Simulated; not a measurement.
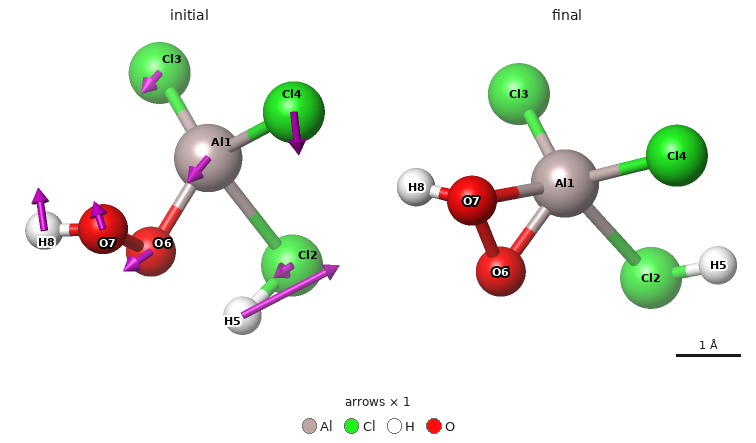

The structure of AlH2O2Cl3 (started from a transition state, displaced along its imaginary mode) before (left) and after (right) a relaxation, at one scale. The purple arrows give the displacements, at their true length.

Style: ball-and-stick. Shown at a tilt.

The calculation used RKS PBE0-D4/def2-TZVP.

Input
```yaml
crystal:
  periodic: [false, false, false]
  atoms:
    - {symbol: Al, position_ang: [-0.291871, -0.745942, -0.134764]}
    - {symbol: Cl, position_ang: [-2.142322, 0.876292, -0.657803]}
    - {symbol: Cl, position_ang: [0.042295, -1.772176, -1.923383]}
    - {symbol: Cl, position_ang: [-0.971190, -1.815292, 1.518755]}
    - {symbol: H, position_ang: [-1.248561, 1.677937, -0.145663]}
    - {symbol: O, position_ang: [0.523845, 0.782817, 0.116887]}
    - {symbol: O, position_ang: [1.673842, 0.401946, 0.913691]}
    - {symbol: H, position_ang: [2.414062, 0.594417, 0.312380]}
basis:
  gaussian: {orbitals: def2-TZVP}
hamiltonian: {xc: pbe0, dispersion: d4}
relax: {f_tol: 0.005, max_steps: 200}
```

Launched with:
```bash
dft run in.yaml --threads 8 --pin off --events-out ev --progress --plain --max-ram 19148MiB
```

**What changed between the two?**

After 32 accepted moves (38 points after the start) the energy has fallen by 4.51 kcal/mol. The largest force component goes from 0.35 to 0.0049 eV/Å. The line search rejected the trial steps at points 9, 11, 15, 22, 25, 31 of the run, counted from 0. The atom that moves furthest after the best rigid fit is H5 (1.72 Å). Largest moves by element: H 1.72 Å, Cl 0.70 Å, O 0.59 Å, Al 0.55 Å. Near-neighbour distances that change, for instance: Al1–O7 2.506 → 1.956 Å, Al1–Cl2 2.516 → 2.620 Å, O6–O7 1.450 → 1.485 Å, Al1–Cl4 2.083 → 2.105 Å. Among the angles between lasting bonds that change: Al1–O6–O7 102.7° → 73.8°, Cl2–Al1–Cl4 104.8° → 91.2°, Cl2–Al1–O6 79.0° → 89.9°. Among other motions, torsion angles change about Al1–Cl2 by about 105°.

Run time: the PBE0-D4/def2-TZVP run behind this (8 atoms in its input) needed 3.5 min of wall time on 8 threads of Intel Xeon at 2.5 GHz. The host was shared, and the program was a development build.
